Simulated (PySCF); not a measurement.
C₆H₁₃P (SMILES C=CPC(C)(C)C)

```xyz
20

C     2.9040    1.0283    0.1299
C     2.0930    0.0799   -0.3137
P     0.6139    0.3748   -1.3202
C    -0.7407   -0.2191   -0.1357
C    -0.5563    0.3483    1.2685
C    -2.0651    0.2655   -0.7262
C    -0.7170   -1.7463   -0.1010
H     2.6889    2.0734   -0.0257
H     3.8151    0.8033    0.6617
H     2.3443   -0.9658   -0.1737
H     0.4906    1.7280   -0.9744
H     0.3856    0.0180    1.7026
H    -1.3685    0.0138    1.9133
H    -0.5618    1.4372    1.2504
H    -2.8993   -0.0608   -0.1067
H    -2.0855    1.3531   -0.7830
H    -2.2039   -0.1314   -1.7304
H     0.2052   -2.1122    0.3469
H    -0.7952   -2.1532   -1.1083
H    -1.5524   -2.1242    0.4870
```

Geometry: GFN2-xTB.

Theory: CAM-B3LYP/def2-SVPD, SCF density, gas phase (PySCF).

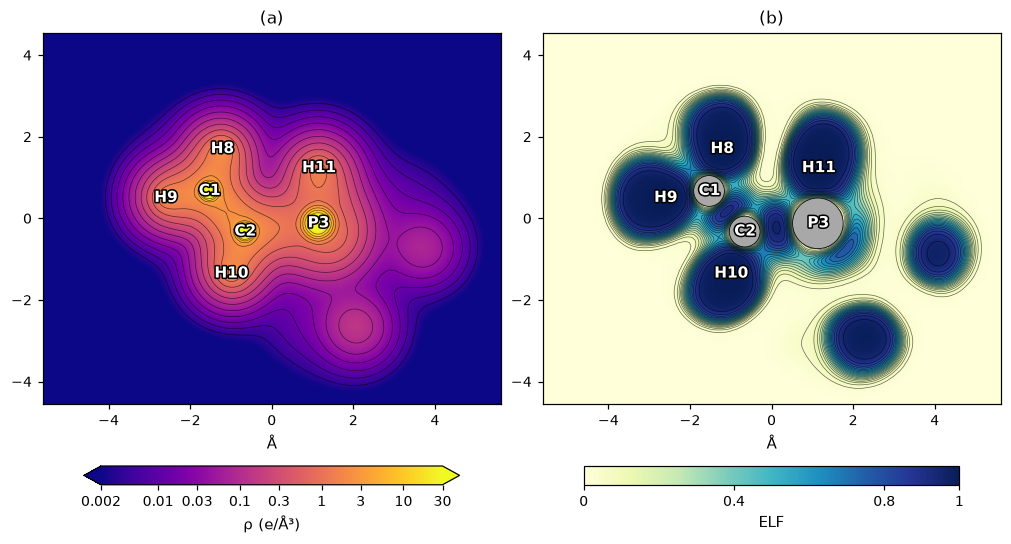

Figure 1. (a) electron density; (b) ELF on the plane of atoms C1, C2 and H10. Grey discs cover the atomic cores in the ELF map.

Q: What do the fields say about this system?

A: Atoms in the plane: C, P and H. C–C (1.32 Å): the density is about 2.3 e/Å³ at the midpoint; the ELF peaks at about 0.90 between the atoms: a short, multiple covalent bond. C–P (1.81 Å): the density is about 1.2 e/Å³ at the midpoint; the ELF peaks at about 0.95 between the atoms, as expected for a shared electron pair. C–H (1.08 Å): the density is about 2 e/Å³ at the midpoint; the ELF climbs to about 1 towards the hydrogen, as it does in any bond to H (a covalent bond by its length). P–H (1.40 Å): the density is about 1.1 e/Å³ at the midpoint; the ELF climbs to about 1 towards the hydrogen.

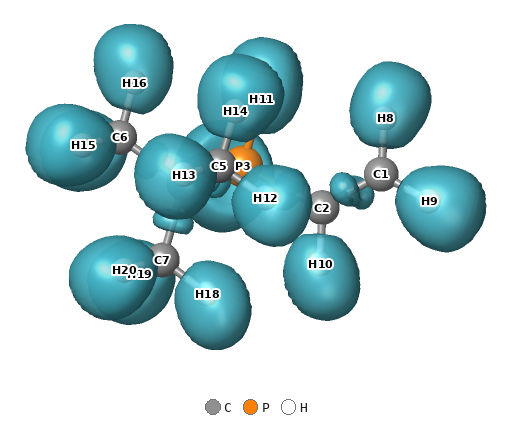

Figure 2. Isosurface of the ELF at 0.85 (cyan), seen at a tilt. Core shells and regions of very low density are left out.

Q: Describe the localisation domains.

A: At this value the surface marks out four regions between bonded C–C atoms (shared pairs), two regions between bonded C–P atoms (shared pairs), 13 regions around hydrogen nuclei and one lobe on P, pointing away from the bonds (lone pairs).

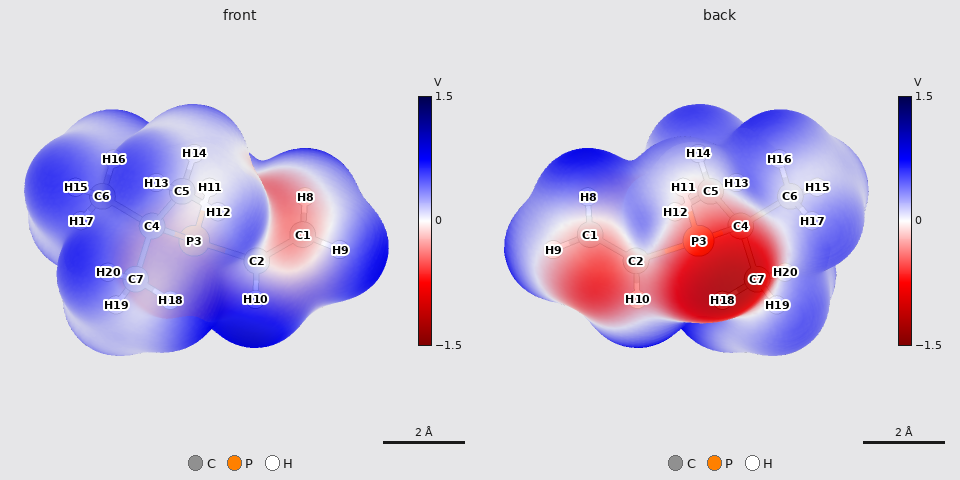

Figure 3. The electrostatic potential painted on the density surface at 0.002 e/bohr³, seen from the front and from behind; the colour scale runs from red (negative) to blue (positive).

Q: Where is the surface potential most negative and most positive?

A: The most negative region (about −1.1 V) lies over P3, the most positive (about +0.9 V) over H10.

Q: What dipole moment does the calculation give?

A: Its dipole moment is 1.22 D.

Time and hardware: the TDDFT CAM-B3LYP/def2-SVPD run behind this (20 atoms in its input) took 3.3 min of wall time on one thread (processor not recorded).
